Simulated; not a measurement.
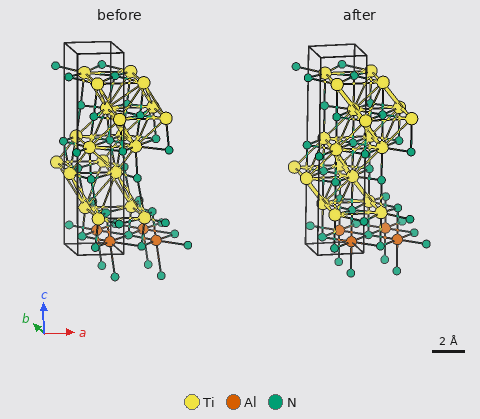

The structure of solid Ti$_{5}$AlN$_{6}$ (a generated structure, set up in P1) (coarse preliminary run) before (left) and after (right) a relaxation, at one scale.

Style: ball-and-stick. Shown: the cell of the calculation, repeated 2 × 2 × 1 with one cell outlined, slightly off an axis.

The calculation used an electronic-structure code, DFT PBE, scalar-relativistic, plane waves, PAW. (plane-wave cutoff 420 eV; k-point mesh 8 × 8 × 2; occupations gaussian; smearing width 0.2 eV; no spin polarisation; cell and atoms relaxed; force threshold 0.025 eV/Å; at most 60 steps)

Q: Summarise the run.

A: Over 5 accepted moves (6 points after the start) the energy falls by 7.388 eV per cell of the calculation. Largest force component: 10 eV/Å at the start, 0.012 eV/Å at the end. The pressure goes from 29.57 to 0.01 GPa. The SCF was repeated once at an unchanged geometry on a basis and grid sized afresh for the cell, which shifted the energy by 3.3 meV per cell of the calculation at most. A Ti atom moves most relative to the cell: 0.42 Å roughly along [−3 1 −1]. By element the largest moves are Ti 0.42 Å, N 0.40 Å, Al 0.18 Å. The volume changes by −1.9 %, with a 2.983 → 2.978 Å (−0.2 %), b unchanged at 2.978 Å, c 13.004 → 12.760 Å (−1.9 %), β 92.0° → 90.0°, γ 92.5° → 90.0°. Some distances before and after: N–Ti 2.784 → 2.111 Å, N–Ti 1.529 → 2.111 Å, N–Ti 2.746 → 2.189 Å, N–Ti 2.590 → 2.096 Å. New near contacts form, among them: N–Ti (2.58 → 2.11 Å), N–Ti (2.75 → 2.19 Å), N–Ti (2.78 → 2.11 Å). Bond angles that change, for instance: Ti–N–Ti 145.7° → 172.7°, Ti–N–Ti 114.3° → 90.0°, Ti–N–Al 158.0° → 180.0°. The space group (tolerance 0.01 Å) goes from P1 (No. 1) to P4/mmm (No. 123). The run took 94 s on 4 threads of Intel(R) Xeon(R) Platinum 8259CL CPU @ 2.50GHz (Skylake/Cascade Lake), with other jobs on the host, peak memory 0.75 GiB.
